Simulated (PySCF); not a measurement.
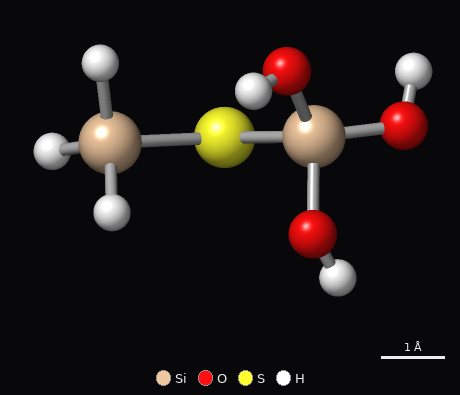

Starting structure of Si$_{2}$H$_{6}$SO$_{3}$. A ball-and-stick model, seen face on.

The start comes from GFN2-xTB. Its atoms were then displaced at random by about 0.03 Å.

Level of theory: PySCF, PBE0-D3(BJ)/def2-SVP geometry optimisation, gas phase.

```xyz
12

Si    0.0379   -0.0308    1.1436
O    -0.6988    1.5095    1.0891
O    -0.3608   -0.6355    2.5423
O     1.6646    0.2086    0.8643
S    -0.9133   -1.2373   -0.4128
Si   -0.1171   -0.3435   -2.1669
H    -1.5428    1.6362    1.4169
H     0.0264   -1.5076    2.7200
H     1.8847    0.9068    0.3605
H    -0.8414   -1.0514   -3.1828
H    -0.3732    1.0737   -2.1303
H     1.3494   -0.6115   -2.1930
```

Predict the outcome.

Answer. The largest move after the best rigid fit is that of O4, 0.63 Å. By element the largest moves are O 0.63 Å, H 0.62 Å, S 0.34 Å, Si 0.25 Å. Some distances before and after: O4–H9 0.889 → 0.963 Å, Si1–O3 1.575 → 1.649 Å, Si1–O2 1.708 → 1.647 Å, Si6–H10 1.435 → 1.492 Å. Among the angles between lasting bonds that change: O2–Si1–S5 106.7° → 116.4°, O4–Si1–S5 112.6° → 105.4°, H10–Si6–H11 114.4° → 109.2°. Among other motions, groups turn about Si1–O4 by about 55°, Si1–S5 by about 30°, Si1–O3 by about 25°. Over 17 geometry steps the energy falls by 69.4 kJ/mol.

Final geometry:

```xyz
12

Si   -0.1235    0.1405    1.0488
O    -0.7652    1.6150    1.4049
O    -0.1013   -0.7107    2.4609
O     1.3529    0.4513    0.3759
S    -1.1715   -1.0235   -0.3956
Si    0.0001   -0.5247   -2.1406
H    -1.4950    1.6237    2.0313
H     0.0117   -1.6624    2.3775
H     1.7265    1.3125    0.5921
H    -0.7747   -1.1112   -3.2734
H     0.1022    0.9500   -2.3269
H     1.3533   -1.1431   -2.1038
```

The end point in the same view:

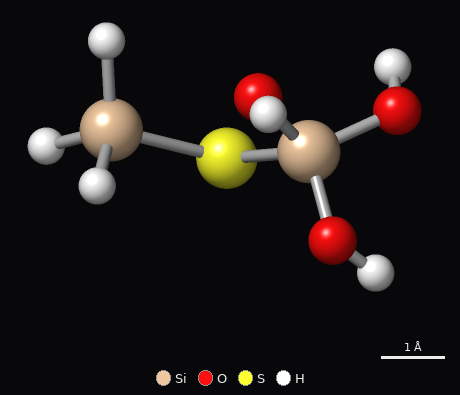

The PBE0-D3(BJ)/def2-SVP geometry optimisation behind this (12 atoms in its input) took 1.8 min of wall time on one thread of Arm Neoverse V2, with a peak memory of 0.48 GiB. The host was shared with other jobs.
